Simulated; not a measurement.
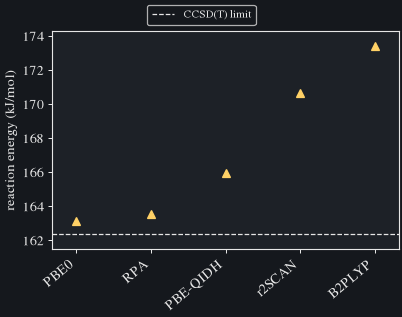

Electronic reaction energy of CH₄O₂Si (CO[Si]O) [singlet] + CH₄ (C) → C₂H₆OSi (CO[Si]C) [singlet] + H₂O (O) (SMILES in brackets) at several levels (functionals in def2-TZVPP unless a basis is named), isolated molecules at PBE0-D4 triple-zeta geometries, minima by their frequencies, no zero-point or thermal terms. The line is frozen-core CCSD(T) at the basis limit (MP2 extrapolated from triple and quadruple zeta, plus CCSD(T) less MP2 in a smaller set). RPA, PBE-QIDH and B2PLYP hold a correlation term that converges slowly with the basis, so part of the distance to the limit is basis error. No dispersion term is added to PBE-QIDH and B2PLYP.

Question: Which level comes closest to the line (CCSD(T) limit), and which misses most?

Answer: Closest PBE0 (163.1 kJ/mol), against 162.4 kJ/mol; farthest B2PLYP (173.4 kJ/mol).

Question: What do zero-point energy and temperature add?

Answer: Zero-point change −5.0 kJ/mol; at 298.15 K and 1 bar the CCSD(T) limit plus thermal terms gives an enthalpy of reaction of 159.4 and a free energy of 152.9 kJ/mol (harmonic PBE0-D4 modes, ideal gas).

Note: one conformer of each flexible molecule.
